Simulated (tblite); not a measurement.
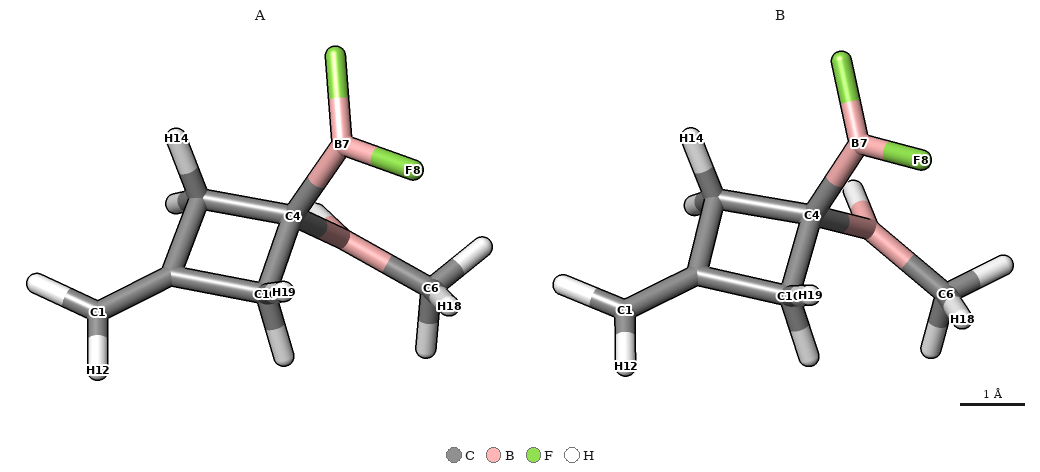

Two geometries of C6H10B2F2, drawn at one scale. One is the start of a relaxation, the other its converged end. A stick model, seen at a tilt.

Computed with GFN2-xTB geometry optimisation, gas phase in tblite 0.8.0. 

### Which geometry has the lower energy?

Structure B is the relaxed one. The energy falls by 1.072 eV in 92 geometry steps. An H atom moves most after the best rigid fit: 0.46 Å. By element the largest moves are H 0.46 Å, F 0.31 Å, B 0.18 Å, C 0.12 Å. Among the contacts that change: B–F 1.455 → 1.321 Å, C–C 1.495 → 1.559 Å, C–C 1.523 → 1.562 Å, B–C 1.613 → 1.580 Å. Among the angles between lasting bonds that change: C–C–C 85.3° → 93.7°, B–C–B 112.1° → 105.3°, C–C–C 94.9° → 88.5°.

Timing: the GFN2-xTB geometry optimisation behind this (20 atoms in its input) took 1.2 s of wall time on one thread of Arm Neoverse N1, with a peak memory of 0.18 GiB. The host was shared with other jobs, which can slow a run.
